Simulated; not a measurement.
**C2H7NSn: a changed input and its effect**

System: C2H7NSn, SMILES C=[N][SnH2][CH3].
Method of run A: RKS PBE0-D4/def2-TZVPP.

The geometry comes from this level: PBE0-D4/def2-TZVP. Text and figures count atoms from 1; the logs count them from 0 in places.

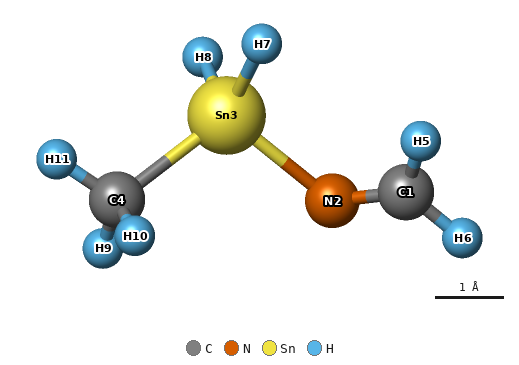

**Figure 1.** The input geometry (ball-and-stick view, seen at a tilt; atoms are numbered from 1 in the order of the input). Sticks mark near contacts. Bond lengths as drawn: C–H 1.09 to 1.10 Å, C–N 1.26 Å, C–Sn 2.13 Å, H–Sn 1.71 to 1.72 Å and N–Sn 2.06 Å.

## Input file, run A
```yaml
crystal:
  periodic: [false, false, false]
  atoms:
    - {symbol: C, position_ang: [0.064538, 2.206741, 0.871482]}
    - {symbol: N, position_ang: [-0.608474, 1.146434, 0.812918]}
    - {symbol: Sn, position_ang: [0.350351, -0.644007, 0.472846]}
    - {symbol: C, position_ang: [-0.520954, -1.464572, -1.290740]}
    - {symbol: H, position_ang: [1.161322, 2.280403, 0.766265]}
    - {symbol: H, position_ang: [-0.444292, 3.166636, 1.041352]}
    - {symbol: H, position_ang: [2.028864, -0.312946, 0.291854]}
    - {symbol: H, position_ang: [0.061637, -1.623962, 1.841884]}
    - {symbol: H, position_ang: [-1.599346, -1.544481, -1.154316]}
    - {symbol: H, position_ang: [-0.316476, -0.812833, -2.139937]}
    - {symbol: H, position_ang: [-0.111769, -2.454511, -1.493008]}
basis:
  gaussian: {orbitals: def2-TZVPP}
hamiltonian: {xc: pbe0, dispersion: d4}
output: {orbitals: {seedname: orbitals}}
```

Launched with:
```bash
dft run in.yaml --threads 4 --pin off --events-out ev --progress --plain --max-ram 10444MiB
```

Hardware: 4 threads of Arm Neoverse V2, 23 GiB of memory available, shared host.

## Output (run A)
```
Functional definition: PBE0
  parameter a = 0.25
  parameter kappa = 0.804
  parameter beta = 0.06672455060314922
  exchange = (1 - a)*pbe_x(kappa = kappa, mu = beta*pi^2/3) + a*exact_x
  correlation = pbe_c(beta = beta)
1389 factors; their error is unknown
mean field evaluation 1: about -9494.7832 eV, gradient 7.0e1 eV
mean field evaluation 2: about -9478.9807 eV, gradient 1.0e2 eV
mean field evaluation 4: about -9505.3374 eV, gradient 8.4e0 eV
mean field evaluation 8: about -9505.4903 eV, gradient 3.3e-1 eV
mean field evaluation 16: about -9505.5603 eV, gradient 1.6e-4 eV
mean field -9505.56027806 eV, -349.3228971186 hartree, gradient 3.4e-5 eV, S^2 0.000000; 0 other end points of the search recorded, 0 dependent functions left out
reference -9505.56031676 eV, -349.3228985406 hartree; 24, 24 occupied and 217, 217 virtual orbitals, 1389 factors
Total energy: -9505.73904655 eV, -349.3294667394 hartree
```

The input of run B differs as follows (lines with − go, lines with + come):
```diff
-hamiltonian: {xc: pbe0, dispersion: d4}
+hamiltonian: {xc: {name: wB97X-V}}
```

Predict how the results change.

The total energies belong to different models, so their difference says nothing on which is more stable or more accurate. The HOMO goes from −6.60 to −8.95 eV. The LUMO goes from −0.42 to 1.82 eV. On the same kind of shared host run B took about 2.8 times as long.

## Output (run B)
```
Functional definition: wB97X-V
  parameter omega = 0.3/bohr
  parameter cx = 0.167
  parameter cx1 = 0.603
  parameter cx2 = 1.194
  parameter css0 = 0.556
  parameter css1 = -0.257
  parameter cos0 = 1.219
  parameter cos1 = -1.850
  parameter b = 6.0
  parameter c = 0.01
  exchange = spin_sum(e_x_unif_sr(omega)*poly(b97_u_x, 1 - cx, cx1, cx2)) + cx*exact_x_sr(omega) + exact_x_lr(omega)
  correlation = spin_sum(e_c_pw_same_spin*poly(b97_u_same, css0, css1))
      + integral(e_c_pw_opposite_spin*poly(b97_u_opposite, cos0, cos1)) + vv10(b, c)
1360 factors; their error is unknown
339 factors; integrals over basis functions are off by at most 9.8e-6 eV
mean field evaluation 1: about -9502.1754 eV, gradient 5.4e1 eV
mean field evaluation 2: about -9502.0857 eV, gradient 5.5e1 eV
mean field evaluation 4: about -9508.3085 eV, gradient 2.8e0 eV
mean field evaluation 8: about -9508.3361 eV, gradient 2.8e-2 eV
mean field evaluation 16: about -9508.3736 eV, gradient 1.7e-4 eV
mean field -9508.37358639 eV, -349.4262842926 hartree, gradient 1.4e-5 eV, S^2 0.000000; 0 other end points of the search recorded, 0 dependent functions left out
reference -9508.37358393 eV, -349.4262842025 hartree; 24, 24 occupied and 217, 217 virtual orbitals, 1360 factors
Total energy: -9508.37358393 eV, -349.4262842025 hartree
```

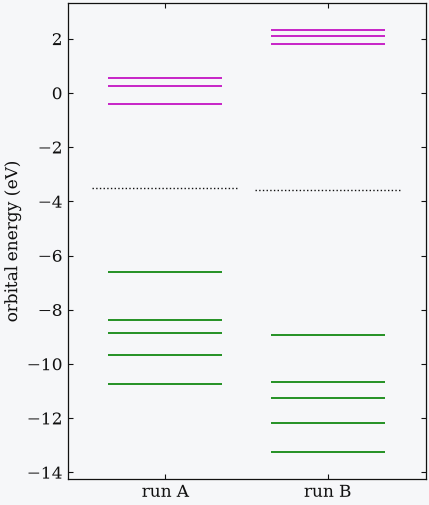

**Figure 2.** The five highest filled and three lowest empty orbital energies of the two runs; the dotted lines part filled from empty levels. The HOMO–LUMO gap is 6.19 eV in run A and 10.77 eV in run B.

## The two runs side by side

| quantity | run A | run B |
| --- | --- | --- |
| outcome | converged | converged |
| total energy (hartree) | −349.329467 | −349.426284 |
| HOMO (eV) | −6.60 | −8.95 |
| LUMO (eV) | −0.42 | 1.82 |
| basis functions | 241 | 241 |
| wall time (shared host) | 2.4 s | 6.5 s |
